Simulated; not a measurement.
## Band-structure calculation, with input and output: Cd$_{3}$HgO$_{4}$ (part 1 of 2)

- system: Cd$_{3}$HgO$_{4}$ (Cmmm, 8 atoms in the cell)
- method: DFT PBE, spin-orbit coupling, plane waves, PAW

The structure was made by a generator, so it may or may not be a known phase.

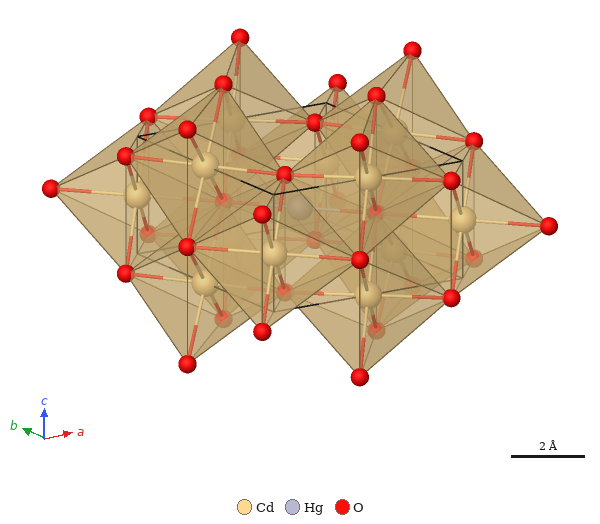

Fig. 1: The input geometry (polyhedral view of the cell of the calculation, seen at an oblique angle; polyhedra are completed across the faces of the cell). An atom can appear more than once, as a periodic image.

## Results in brief

```json
{"quantity": "outcome", "value": "converged"}
{"quantity": "space group (tolerance 0.01 Å)", "value": "Cmmm (65)"}
{"quantity": "electrons treated", "value": "104"}
{"quantity": "free energy", "value": "−40891.6359 eV"}
{"quantity": "Fermi energy", "value": "12.070 eV"}
{"quantity": "gap on the k-point mesh", "value": "none (metallic)"}
{"quantity": "net moment of the cell", "value": "0.00 μB"}
{"quantity": "integrated absolute moment", "value": "0.00 μB"}
{"quantity": "pressure", "value": "−0.18 GPa"}
{"quantity": "largest force (length of the vector)", "value": "0.068 eV/Å"}
{"quantity": "hardware", "value": "4 threads of Intel Xeon (Sapphire Rapids), 32 GiB of memory available, shared host"}
{"quantity": "wall time", "value": "2.3 min (CPU time 9.1 min)"}
{"quantity": "peak memory", "value": "3.4 GiB"}
```

## Input
```yaml
crystal:
  lattice:
    - [3.5655269, -4.5792048, 0.0]
    - [3.5655269, 4.5792048, 0.0]
    - [0.0, 0.0, 3.4685649]
  atoms:
    - { symbol: Cd, position: [0.0, 0.5, 0.0] }
    - { symbol: Cd, position: [0.0, 0.0, 0.5] }
    - { symbol: Cd, position: [0.5, 0.0, 0.0] }
    - { symbol: Hg, position: [0.5, 0.5, 0.5] }
    - { symbol: O, position: [0.784882, 0.784882, 0.0] }
    - { symbol: O, position: [0.735121, 0.264879, 0.5] }
    - { symbol: O, position: [0.264879, 0.735121, 0.5] }
    - { symbol: O, position: [0.215118, 0.215118, 0.0] }
basis:
  ecutwfc: 420
kpoints:
  mp_grid: { grid: [8, 8, 12] }
  band_path:
    path:
      - [[0.0, 0.0, 0.0], [-0.5, 0.5, 0.0], [-0.40156793, 0.59843207, 0.0]]
      - [[0.40156793, 0.40156793, 0.0], [0.0, 0.0, 0.0], [0.0, 0.0, 0.5], [0.40156793, 0.40156793, 0.5]]
      - [[-0.40156793, 0.59843207, 0.5], [-0.5, 0.5, 0.5], [-0.5, 0.5, 0.0]]
      - [[0.0, 0.0, 0.0], [0.0, 0.5, 0.0], [0.0, 0.5, 0.5], [0.0, 0.0, 0.5], [-0.5, 0.5, 0.5]]
    npoints: 10
hamiltonian:
  xc: pbe
scf:
  occupations: { method: gaussian, width: 0.1 }
output:
  forces: true
  stress: true
  eigenvalues: true
  populations: true
  dos: { projected: true, de: 0.02 }
  bader: false
  write_density: true
  write_potential: true
  elf: true
  volumetric_format: npy
magnetization:
  noncollinear: true
  spin_orbit: true
```

Launched with:
```bash
dft run input.yaml --threads 4 --pin off --max-ram 8192MiB --backend cpu --events-out ev --progress --plain --runs-dir out
```

## Log
```
Engine: dft, x86_64-unknown-linux-gnu
Pseudopotentials: kind: paw_fr
Pseudopotential: Cd, paw_fr, valence charge 20, recommended cutoff 420 eV (normal), Cd.paw#standard-fr
Pseudopotential: Hg, paw_fr, valence charge 20, recommended cutoff 420 eV (normal), Hg.paw#standard-fr
Pseudopotential: O, paw_fr, valence charge 6, recommended cutoff 420 eV (normal), O.paw#standard-fr
Functional definition: PBE
  parameter kappa = 0.804
  parameter beta = 0.06672455060314922
  exchange = pbe_x(kappa = kappa, mu = beta*pi^2/3)
  correlation = pbe_c(beta = beta)
non-collinear run that drives no moment, with spin-orbit: no starting moment large enough to seed its density (crystal.atoms[].spin), no starting occupations that ask for one, no magnetisation constraint and no magnetic field, so the semilocal B_xc is pinned to zero
Crystal: 8 atoms, lattice volume = 113.264 Å³
Basis set: ecut = 420 eV, 2239 PW (Γ), exchange–correlation on 80×80×48 points (8 copies of the dense FFT grid, shifted against one another)
Bands: 126, of which v1, the nominal top of the filled ones, is band 104 counted from 1 (103 counted from 0)
Symmetry: 8 space group operations + 8 with time reversal
Magnetic group: BNS 65.482 (UNI 580), of the structure as read, at distance tolerance 4.8e-5 Å
k-points: 147 of 768
Projection manifold: j_resolved (fully-relativistic pseudo-atomic orbitals)
Non-local potential: Cd, projectors of the file, l = 0: 3, l = 1: 4, l = 2: 4, l = 3: 2
Non-local potential: Hg, projectors of the file, l = 0: 3, l = 1: 4, l = 2: 4, l = 3: 2
Non-local potential: O, projectors of the file, l = 0: 2, l = 1: 4, l = 2: 2
PAW form: soft (Blöchl's): semilocal exchange-correlation on the pseudo side does not see the compensation charge
PAW one-centre angular grid: Cd, 590 points (default); XC on 64 Gauss nodes
PAW one-centre angular grid: Hg, 590 points (default); XC on 64 Gauss nodes
PAW one-centre angular grid: O, 110 points (default); XC on 64 Gauss nodes
Initial density: superposition of atomic densities (chi_scale 0.1, normalization cell, long waves kept (reshape's long-wave potential 0.03 eV rms))
Initial wavefunctions: pseudopotential atomic-orbital guess
Functional: x = pbe(κ = 0.804, μ = 0.2195149727645171), c = pbe(β = 0.06672455060314922)
SCF iter   1: F=—  HF=-40893.623664 eV  |F-HF|=—  |Δ(HF+E_count)|=         —  Δρ=8.93e-2  dr2=7.05e0  dr2_m=0.00e0 (ungated)  ethr=3.10e-3  |M|=0.00e0 ∫|m|=0.00e0 μB  |m|>n=0.0e0 m-floor=0.0e0 τ_xc=0.0e0  β_m=0.30  ⟨swp⟩=6.3  Hψ=41995  notcnv=0  defer=838
preconditioner: auto → Kerker (q_TF=auto, 2.690 Å⁻¹)  [metal: Δε(μ)=0.050 eV  Ē_g=13.618 eV  σ=0.100 eV  W_gap=0.27  n_scr=34 (ndim 8)  ℏωp=29.6 eV  f_vac=0.000  D(μ)=0.67/eV (n_scr^D=0)]
spin=Noncollinear: Kerker preconditioning applied to the charge; magnetization (m_x, m_y, m_z) channels mix plain (no charge-response kernel on spin).
SCF iter   2: F=—  HF=-40892.255630 eV  |F-HF|=—  |Δ(HF+E_count)|=    1.37e0  Δρ=4.98e-2  dr2=2.38e0  dr2_m=0.00e0 (ungated)  ethr=3.10e-3  |M|=0.00e0 ∫|m|=0.00e0 μB  |m|>n=0.0e0 m-floor=0.0e0 τ_xc=0.0e0  β_m=0.47  ⟨swp⟩=3.0  Hψ=16295  notcnv=0  defer=2220
SCF iter   3: F=—  HF=-40891.701613 eV  |F-HF|=—  |Δ(HF+E_count)|=   5.54e-1  Δρ=1.58e-2  dr2=3.57e-1  dr2_m=0.00e0 (ungated)  ethr=2.29e-3  |M|=0.00e0 ∫|m|=0.00e0 μB  |m|>n=0.0e0 m-floor=0.0e0 τ_xc=0.0e0  β_m=0.65  ⟨swp⟩=2.0  Hψ=13840  notcnv=0  defer=2226
SCF iter   4: F=—  HF=-40891.650501 eV  |F-HF|=—  |Δ(HF+E_count)|=   5.11e-2  Δρ=6.87e-3  dr2=8.14e-2  dr2_m=0.00e0 (ungated)  ethr=3.43e-4  |M|=0.00e0 ∫|m|=0.00e0 μB  |m|>n=0.0e0 m-floor=0.0e0 τ_xc=0.0e0  β_m=0.68  ⟨swp⟩=2.0  Hψ=11144  notcnv=0  defer=2236
SCF iter   5: F=—  HF=-40891.640225 eV  |F-HF|=—  |Δ(HF+E_count)|=   1.03e-2  Δρ=3.72e-3  dr2=2.96e-2  dr2_m=0.00e0 (ungated)  ethr=7.83e-5  |M|=0.00e0 ∫|m|=0.00e0 μB  |m|>n=0.0e0 m-floor=0.0e0 τ_xc=0.0e0  β_m=0.68  ⟨swp⟩=2.0  Hψ=11182  notcnv=0  defer=2236
SCF iter   6: F=—  HF=-40891.636341 eV  |F-HF|=—  |Δ(HF+E_count)|=   3.88e-3  Δρ=1.59e-3  dr2=4.55e-3  dr2_m=0.00e0 (ungated)  ethr=2.85e-5  |M|=0.00e0 ∫|m|=0.00e0 μB  |m|>n=0.0e0 m-floor=0.0e0 τ_xc=0.0e0  β_m=0.80  ⟨swp⟩=2.0  Hψ=10006  notcnv=0  defer=2236
SCF iter   7: F=—  HF=-40891.635978 eV  |F-HF|=—  |Δ(HF+E_count)|=   3.63e-4  Δρ=4.59e-4  dr2=4.85e-4  dr2_m=0.00e0 (ungated)  ethr=4.37e-6  |M|=0.00e0 ∫|m|=0.00e0 μB  |m|>n=0.0e0 m-floor=0.0e0 τ_xc=0.0e0  β_m=0.90  ⟨swp⟩=2.1  Hψ=12623  notcnv=0  defer=2232
SCF iter   8: F=—  HF=-40891.635952 eV  |F-HF|=—  |Δ(HF+E_count)|=   2.64e-5  Δρ=1.60e-4  dr2=5.58e-5  dr2_m=0.00e0 (ungated)  ethr=4.66e-7  |M|=0.00e0 ∫|m|=0.00e0 μB  |m|>n=0.0e0 m-floor=0.0e0 τ_xc=0.0e0  β_m=0.95  ⟨swp⟩=2.0  Hψ=9928  notcnv=0  defer=2232
SCF iter   9: F=—  HF=-40891.635918 eV  |F-HF|=—  |Δ(HF+E_count)|=   3.33e-5  Δρ=5.48e-5  dr2=4.82e-6  dr2_m=0.00e0 (ungated)  ethr=5.37e-8  |M|=0.00e0 ∫|m|=0.00e0 μB  |m|>n=0.0e0 m-floor=0.0e0 τ_xc=0.0e0  β_m=0.97  ⟨swp⟩=2.9  Hψ=14848  notcnv=0  defer=2232
SCF iter  10: F=—  HF=-40891.635922 eV  |F-HF|=—  |Δ(HF+E_count)|=   3.23e-6  Δρ=1.88e-5  dr2=3.30e-7  dr2_m=0.00e0 (ungated)  ethr=4.63e-9  |M|=0.00e0 ∫|m|=0.00e0 μB  |m|>n=0.0e0 m-floor=0.0e0 τ_xc=0.0e0  β_m=0.99  ⟨swp⟩=2.0  Hψ=14343  notcnv=0  defer=2232
SCF iter  11: F=-40891.635922 eV  HF=-40891.635922 eV  |F-HF|=7.31e-9  |Δ(HF+E_count)|=   2.63e-7  Δρ=7.04e-6  dr2=5.44e-8  dr2_m=0.00e0 (ungated)  ethr=9.62e-11  |M|=0.00e0 ∫|m|=0.00e0 μB  |m|>n=0.0e0 m-floor=0.0e0 τ_xc=0.0e0  ⟨swp⟩=13.0  Hψ=61163  notcnv=0
SCF 1 converged in 11 iterations: F = -40891.635922 eV  dr2 = 5.44e-8
  greatest PAW one-centre occupation: 1.000 electrons in one spin orbital (limit 2), on the Hg atom at site 3 (counted from 0), in its partial waves of l = 0
```

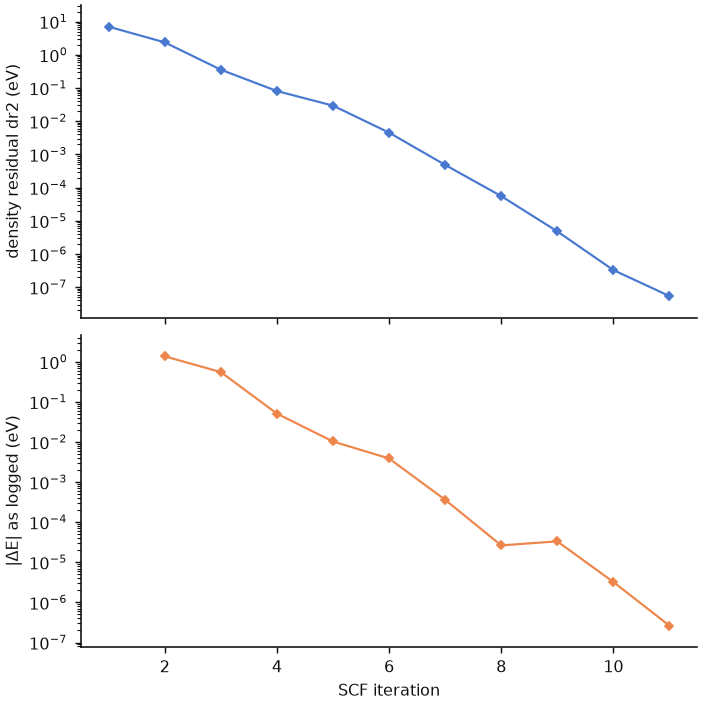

Fig. 2: Convergence of the self-consistent field: density residual dr2 and size of the energy change against the SCF iteration. The residual falls at every step.

```
NSCF: frozen V_eff on 114 k-points
SCF converged after 11 iterations
Magnetization: |M| = 0.0000 μB,  M = (+0.0000, +0.0000, +0.0000) μB
Absolute magnetization: 0.0000 μB (∫|m|)
  site 0: m = (+0.0000, +0.0000, +0.0000) μB, |m| = 0.0000 μB  (R = 0.95 Å)
  site 1: m = (+0.0000, +0.0000, +0.0000) μB, |m| = 0.0000 μB  (R = 0.96 Å)
  site 2: m = (+0.0000, +0.0000, +0.0000) μB, |m| = 0.0000 μB  (R = 0.95 Å)
  site 3: m = (+0.0000, +0.0000, +0.0000) μB, |m| = 0.0000 μB  (R = 0.89 Å)
  site 4: m = (+0.0000, +0.0000, +0.0000) μB, |m| = 0.0000 μB  (R = 0.95 Å)
  site 5: m = (+0.0000, +0.0000, +0.0000) μB, |m| = 0.0000 μB  (R = 0.89 Å)
  site 6: m = (+0.0000, +0.0000, +0.0000) μB, |m| = 0.0000 μB  (R = 0.89 Å)
  site 7: m = (+0.0000, +0.0000, +0.0000) μB, |m| = 0.0000 μB  (R = 0.95 Å)
Free energy (F): -40891.635922 eV
Harris-Foulkes:  -40891.635922 eV  (|F-HF|=7.31e-9)
Internal energy: -40891.633552 eV  (E = F + TS)
E sigma→0 (E₀):  -40891.634737 eV
Entropy (-TS):   -0.002370 eV (-0.296 meV/atom)
Fermi energy:    12.070343 eV
--- Per-component energies (eV) ---
  E_band       = -1539.436529
  E_kinetic    = 2811.061471
  E_local      = -12265.931407  (includes V_loc(G=0)·N_el)
  E_nonlocal   = 352.680440
  E_hartree    = 5531.658051
  E_xc         = -1042.554718
  E_vxc        = -1299.632274  (∫ρ·V_xc dr)
  E_paw        = -22864.831409  (= ΣΔE_a)
  E_vpaw       = -2200.953705  (= ΣTr[D̂ρ^β])
  E_aug_tail   = 0.010209  (compensation charges beyond the density's cutoff)
  E_ewald      = -13413.726189
  E_smearing   = -0.002370  (= −TS)
  E_closure    = 0.000000  (closes the sum)
  Σ components = -40891.635922   (vs F -40891.635922, Δ=0.00e0)
--- Forces (eV/Å), atoms counted from 1 ---
  atom   1  Cd    -0.00000000    -0.00000000     0.00000000
  atom   2  Cd     0.00000000     0.00000000     0.00000000
  atom   3  Cd     0.00000000     0.00000000     0.00000000
  atom   4  Hg     0.00000000     0.00000000     0.00000000
  atom   5  O      0.01059740     0.00000000     0.00000000
  atom   6  O      0.00000000     0.06809651     0.00000000
  atom   7  O      0.00000000    -0.06809651     0.00000000
  atom   8  O     -0.01059740     0.00000000     0.00000000
  max |Σ_I F_I| component: 1.39e-17 eV/Å
--- Stress (GPa, compression-positive) ---
       -0.010078       0.000000       0.000000
        0.000000      -0.488513       0.000000
        0.000000       0.000000      -0.041921
  P = ⅓ Tr σ = -0.1802 GPa (-1.802 kbar)
--- Band table (eV; the first three rows and the last of 147) ---
```
